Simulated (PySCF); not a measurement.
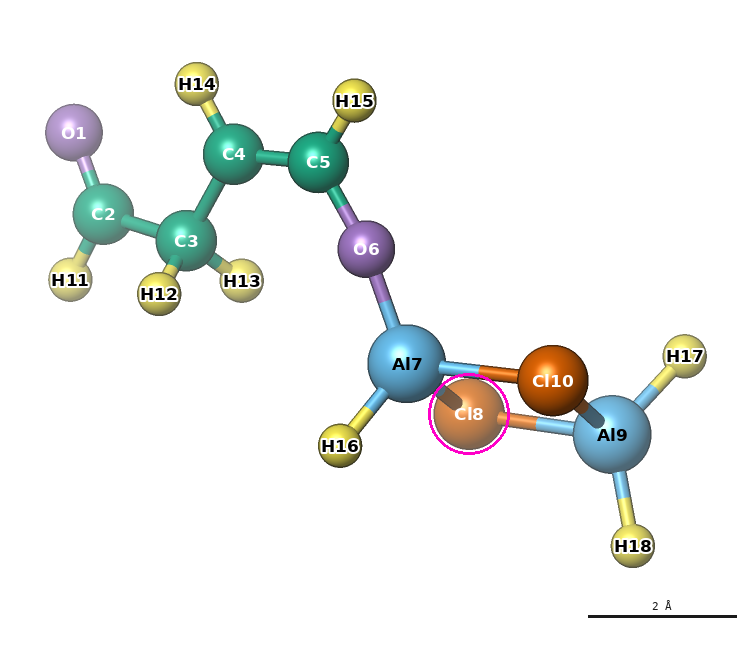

Orthographic view. Distant atoms are faded towards the background colour. Computed geometry: GFN2-xTB optimisation. No frequency run is at hand to confirm it as a minimum.

Which atoms are bonded to the circled atom?

The circled atom is Cl8; it is bonded to Al7, Al9.

Of C2 and C3, which is nearer the viewer?

C3; the bond to C2 points away from the viewer, so it looks shorter than its 1.50 Å.

Which two atoms are farthest apart in space?

O1 and H18, 9.58 Å.

What is the shortest path along bonds from the circled atom to H15?

Cl8–Al7–O6–C5–H15, 4 bonds; through space the two are 5.07 Å apart.

Time and hardware: the PBE0/pcSseg-1 NMR shielding run behind this (18 atoms in its input) took 1.7 min (wall time) on one thread of Arm Neoverse N1, with a peak memory of 1.1 GiB. The host was shared, so the time is rough.
